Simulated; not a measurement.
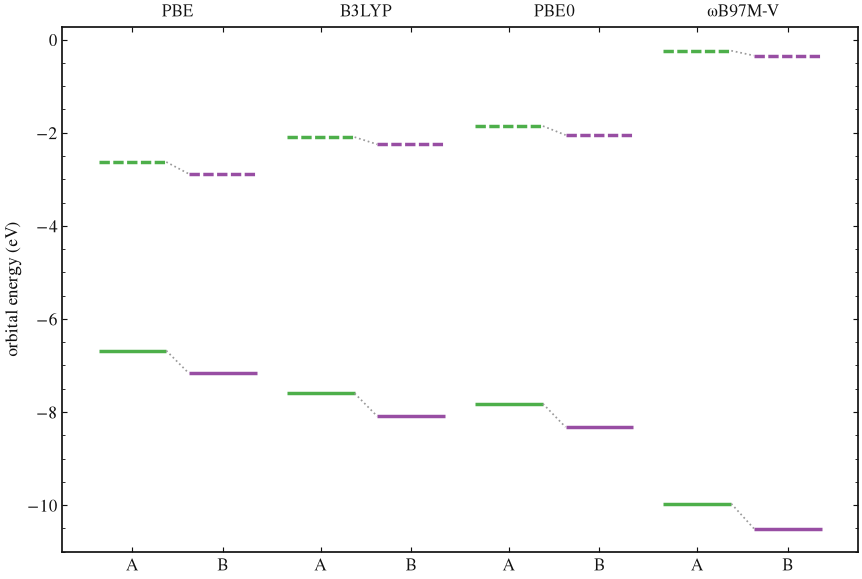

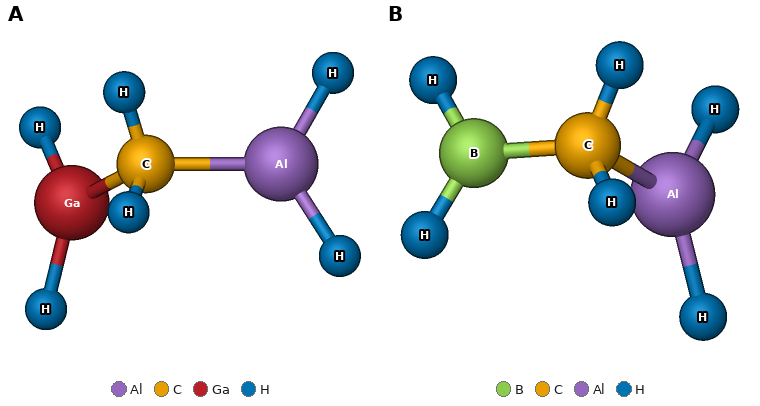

One change: A, CH₆AlGa (SMILES [AlH2][CH2][GaH2]), becomes B, CH₆AlB (SMILES B[CH2][AlH2]). GaH₂ on C is replaced by BH₂. HOMO (solid) and LUMO (dashed) computed in def2-TZVPP at PBE0-D4/def2-TZVP geometries, both minima by their frequencies, gas phase.

What does the change do to HOMO and LUMO?

Answer. PBE: the HOMO falls by 0.49 eV, the LUMO falls by 0.26 eV, and the separation goes from 4.05 to 4.28 eV. B3LYP: the HOMO falls by 0.49 eV, the LUMO falls by 0.15 eV, and the separation goes from 5.50 to 5.84 eV. PBE0: the HOMO falls by 0.50 eV, the LUMO falls by 0.19 eV, and the separation goes from 5.96 to 6.27 eV. ωB97M-V: the HOMO falls by 0.53 eV, the LUMO falls by 0.10 eV, and the separation goes from 9.73 to 10.16 eV.

Do the functionals agree on the effect?

Answer. They agree on the direction for both levels; the HOMO shift lies between −0.53 and −0.49 eV and the LUMO shift between −0.26 and −0.10 eV, while the separations themselves differ by up to 5.9 eV between functionals.
